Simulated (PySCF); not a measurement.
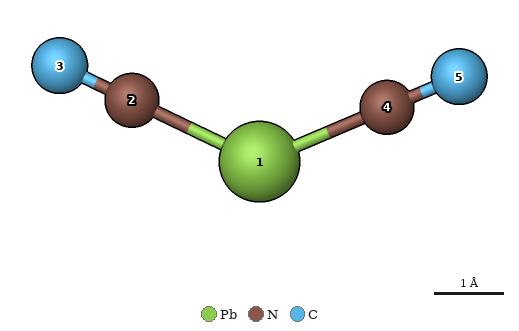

This is the input geometry for a relaxation of PbC2N2 (charge +2). Style: ball-and-stick. Shown at a tilt.

These are results of RKS PBE0, Pb def2-SVP with ECP60, N def2-SVP, C def2-SVP; non-relativistic Hamiltonian with scalar-relativistic core potentials; density fitting (PySCF), not measurements.

Input file:
```
mol = gto.M(atom='''
Pb     0.00000     0.00000    -0.21473
N      1.90150    -0.00000     0.63627
C      2.97850    -0.00000     1.11827
N     -1.90150     0.00000     0.63627
C     -2.97850     0.00000     1.11827''',
    basis={'Pb': 'def2-SVP', 'N': 'def2-SVP', 'C': 'def2-SVP'},
    ecp={'Pb': 'def2-SVP'},
    charge=2, spin=0)
mf = dft.RKS(mol, xc='PBE0')
mf.grids.atom_grid = (50, 194)  # f atoms: at least (60, 302), unpruned
mf = mf.density_fit()  # Pb def2-universal-JKFIT, N def2-universal-JKFIT, C def2-universal-JKFIT
mf.conv_tol = 1e-08; mf.max_cycle = 55
mf.kernel(dm0)
# quasi-Newton relaxation in Cartesian coordinates to a largest gradient under 0.00045 Eh/bohr, steps kept in the point group
```

Run as
```bash
OMP_NUM_THREADS=2 python run.py
```

**Predict the outcome.**

Over 14 geometry steps the energy falls by 0.408 eV. Largest force component: 1.3 eV/Å at the start, 0.012 eV/Å at the end. Pb1 moves most after the best rigid fit: 0.45 Å. By element the largest moves are Pb 0.45 Å, C 0.26 Å, N 0.06 Å. Some distances before and after: Pb1–N2 2.083 → 2.344 Å, N2–C3 1.180 → 1.176 Å. Among the angles between lasting bonds that change: N2–Pb1–N4 131.8° → 113.4°, Pb1–N2–C3 180.0° → 174.9°.

Final geometry:

```xyz
5

Pb    0.0000    0.0000   -0.6628
N     1.9585    0.0000    0.6243
C     2.8799    0.0000    1.3543
N    -1.9585    0.0000    0.6243
C    -2.8799    0.0000    1.3543
```

The end point in the same view:

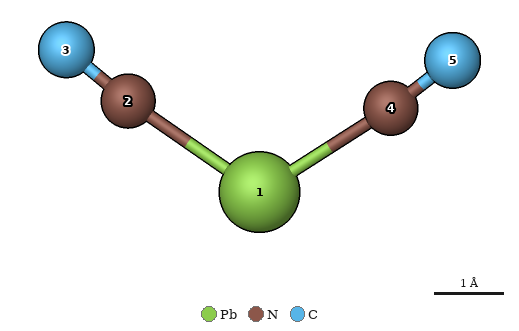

Timing: the PySCF run behind this (5 atoms in its input) needed 91 s of wall time on 2 threads of Arm Neoverse N1. The host was shared with other jobs, which can slow a run.
